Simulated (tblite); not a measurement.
## Frequency calculation of C5H5F3O

System: C5H5F3O, SMILES O=C=CC[C@@H](F)C(F)F.
Method: GFN2-xTB harmonic vibrations, gas phase (tblite 0.8.0).

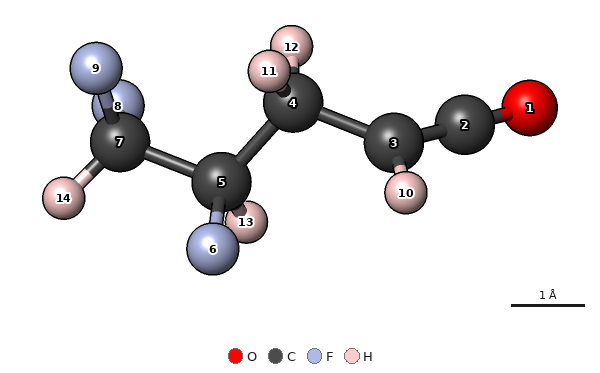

Figure 1. The structure (ball-and-stick view, seen at a tilt; atoms are numbered from 1 in the order of the input).

**Input**
```
{"job": {"kind": "ir", "xc": "GFN2-xTB", "basis": "xTB"}, "charge": 0, "multiplicity": 1}
O      3.120130     1.390019    -1.666140
C      2.494413     0.837984    -0.857410
C      1.818088     0.230371     0.062991
C      0.369296     0.498616     0.371261
C     -0.509869    -0.680728    -0.052178
F     -0.210118    -1.793036     0.700634
C     -2.007366    -0.387840     0.117510
F     -2.446607     0.339214    -0.935008
F     -2.256509     0.350672     1.219789
H      2.299946    -0.556804     0.620382
H      0.244036     0.651630     1.445679
H      0.022737     1.387955    -0.155612
H     -0.334337    -0.958243    -1.099779
H     -2.604518    -1.310282     0.180823
```

The first line tells a small driver script what to run in tblite; the rest is the geometry in Å.

Run on 1 CPU thread, shared host.

Launched with:
```bash
OMP_NUM_THREADS=1 python <driver script> task.json out
```

**Output**
```
mode    cm-1     km/mol
  1      38.6      1.04
  2      45.1      1.21
  3      59.0      6.64
  4     159.2      1.58
  5     182.6      3.24
  6     223.5     12.93
  7     268.3      7.95
  8     370.2      3.85
  9     425.2     32.58
 10     467.4      8.60
 11     533.5     10.66
 12     571.5     18.21
 13     595.7     30.64
 14     649.6     26.61
 15     869.9      6.33
 16     914.3     28.56
 17     995.5     35.53
 18    1042.6     21.57
 19    1050.7    177.44
 20    1078.3     11.10
 21    1109.1     82.37
 22    1129.2     27.09
 23    1187.3      5.00
 24    1222.6      8.30
 25    1243.7     23.08
 26    1273.4     29.26
 27    1298.2     13.40
 28    1316.4      1.78
 29    1413.4      5.04
 30    1441.3      5.81
 31    2294.4   1088.12
 32    2906.4     18.98
 33    2924.0     16.47
 34    2983.8      9.61
 35    3010.7      9.97
 36    3087.9      5.61
```

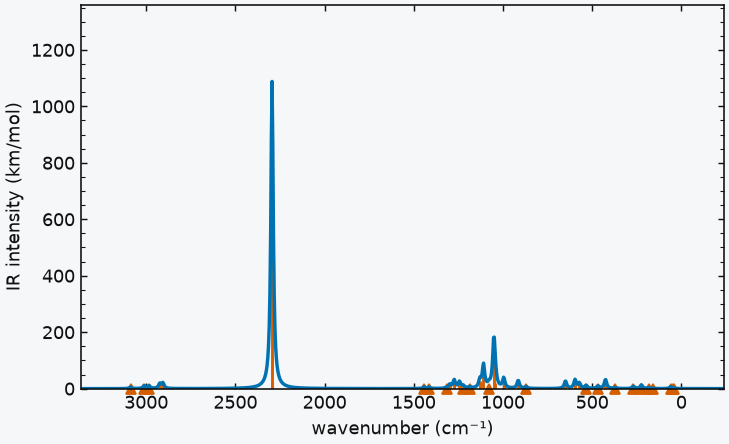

Figure 2. Harmonic infrared spectrum, unscaled: sticks (degenerate modes added up, dark ones marked on the axis) with a Lorentzian envelope of 16 cm⁻¹ full width, scaled to the tallest stick. 36 modes from 39 to 3088 cm⁻¹, none imaginary. The strongest line is at 2294 cm⁻¹ (1088 km/mol).

**Key numbers**

```json
{"quantity": "outcome", "value": "converged"}
{"quantity": "total energy", "value": "−856.6242 eV"}
{"quantity": "zero-point energy", "value": "57.7300 kcal/mol"}
{"quantity": "wall time", "value": "0.61 s"}
{"quantity": "peak memory", "value": "0.18 GiB"}
```

Hardware: one thread of Arm Neoverse N1. The machine was shared with other jobs.
